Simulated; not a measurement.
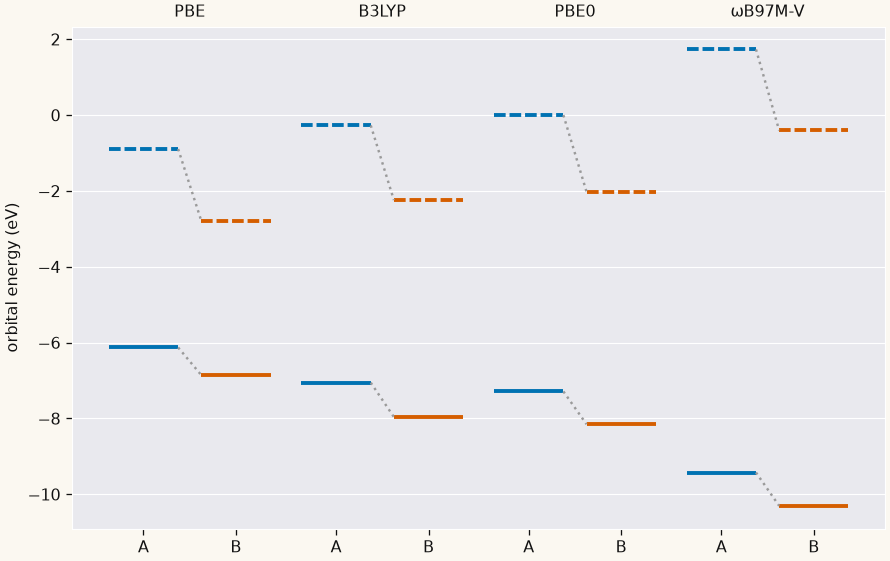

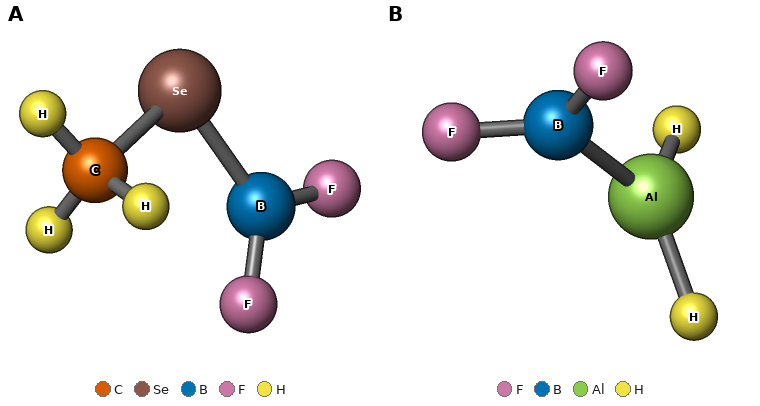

One change: A, CH₃BF₂Se (SMILES C[Se]B(F)F), becomes B, AlBH₂F₂ (SMILES F[B](F)[AlH2]). CH₃Se (bound through Se) on B is replaced by AlH₂. HOMO (solid) and LUMO (dashed) computed in def2-TZVPP at PBE0-D4/def2-TZVP geometries, both minima by their frequencies, gas phase. Empty levels above zero depend strongly on the basis.

Question: What does the change do to HOMO and LUMO?

Answer: PBE: the HOMO falls by 0.73 eV, the LUMO falls by 1.89 eV, and the separation goes from 5.23 to 4.07 eV. B3LYP: the HOMO falls by 0.91 eV, the LUMO falls by 1.97 eV, and the separation goes from 6.78 to 5.72 eV. PBE0: the HOMO falls by 0.86 eV, the LUMO falls by 2.02 eV, and the separation goes from 7.29 to 6.13 eV. ωB97M-V: the HOMO falls by 0.88 eV, the LUMO falls by 2.13 eV, and the separation goes from 11.16 to 9.90 eV.

Question: Do the functionals agree on the effect?

Answer: They agree on the direction for both levels; the HOMO shift lies between −0.91 and −0.73 eV and the LUMO shift between −2.13 and −1.89 eV, while the separations themselves differ by up to 5.9 eV between functionals.

Caveats: one conformer of each flexible molecule.
